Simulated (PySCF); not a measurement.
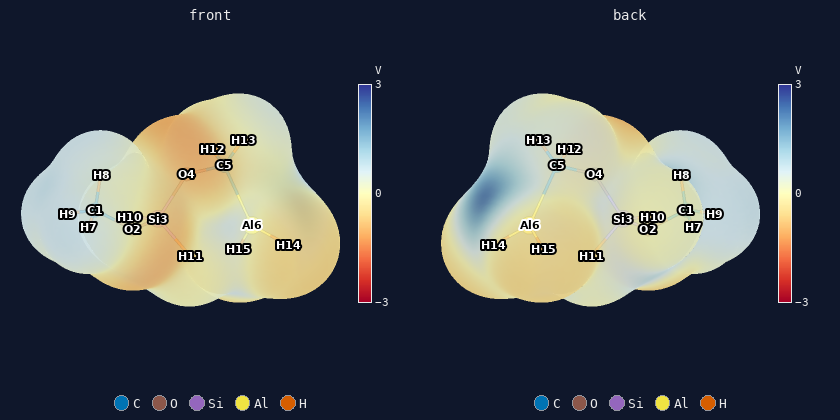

*C2H9AlO2Si (SMILES CO[SiH2]O[CH2][AlH2]). The electrostatic potential painted on the density surface at 0.001 e/bohr³, seen from the front and from behind; the colour scale runs from red (negative) to blue (positive).*

Geometry: GFN2-xTB.

Level of theory: PBE0/pcSseg-1, SCF density, gas phase, non-relativistic in PySCF 2.14.0.

```csv
atom,x (Å),y (Å),z (Å)
C,-2.9524,-0.1992,0.4418
O,-1.6658,-0.5637,0.8479
Si,-0.2720,-0.5316,0.0521
O,0.2835,0.9659,-0.0682
C,1.6800,1.2625,-0.2519
Al,2.6705,-0.2126,0.7193
H,-3.6297,-0.3882,1.2751
H,-2.9933,0.8573,0.1732
H,-3.2619,-0.7961,-0.4185
H,-0.3405,-1.1671,-1.2663
H,0.6283,-1.2607,1.0005
H,1.8623,1.2507,-1.3454
H,1.7906,2.3174,0.0471
H,3.0855,-0.0819,2.2044
H,3.1106,-1.4446,-0.1119
```

> Describe the electrostatic potential map.

The most negative region (about −1.1 V) lies over O4, the most positive (about +2.2 V) over Al6. O4 is a likely acceptor of a hydrogen bond.

> How polar is the molecule by this calculation?

Its dipole moment is 1.73 D.

Time and hardware: the PBE0/pcSseg-1 NMR shielding run behind this (15 atoms in its input) took 41 s on one thread of Arm Neoverse N1, with a peak memory of 0.73 GiB. The host was shared, so the time is rough.
